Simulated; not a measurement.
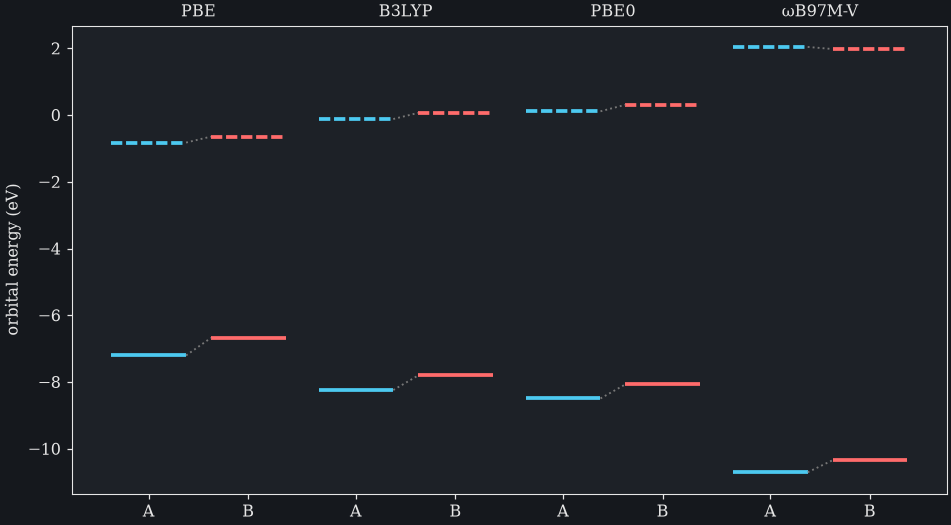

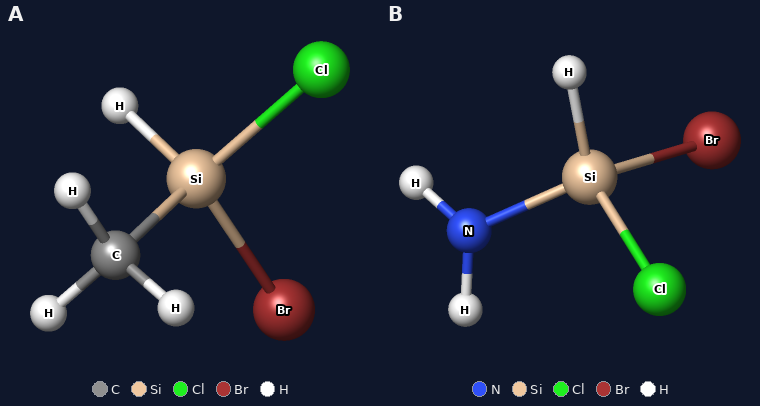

One change: A, CH₄BrClSi (SMILES C[Si@@H](Cl)Br), becomes B, SiNH₃BrCl (SMILES N[Si@@H](Cl)Br). CH₃ on Si is replaced by NH₂. HOMO (solid) and LUMO (dashed) computed in def2-TZVPP at PBE0-D4/def2-TZVP geometries, both minima by their frequencies, gas phase. Empty levels above zero depend strongly on the basis.

What does the change do to HOMO and LUMO?

PBE: the HOMO rises by 0.53 eV, the LUMO rises by 0.18 eV, and the separation goes from 6.38 to 6.03 eV. B3LYP: the HOMO rises by 0.44 eV, the LUMO rises by 0.18 eV, and the separation goes from 8.12 to 7.87 eV. PBE0: the HOMO rises by 0.42 eV, the LUMO rises by 0.19 eV, and the separation goes from 8.60 to 8.38 eV. ωB97M-V: the HOMO rises by 0.36 eV, the LUMO falls by 0.06 eV, and the separation goes from 12.74 to 12.32 eV.

Do the functionals agree on the effect?

Not on every direction; the HOMO shift lies between 0.36 and 0.53 eV and the LUMO shift between −0.06 and 0.19 eV, while the separations themselves differ by up to 6.4 eV between functionals.
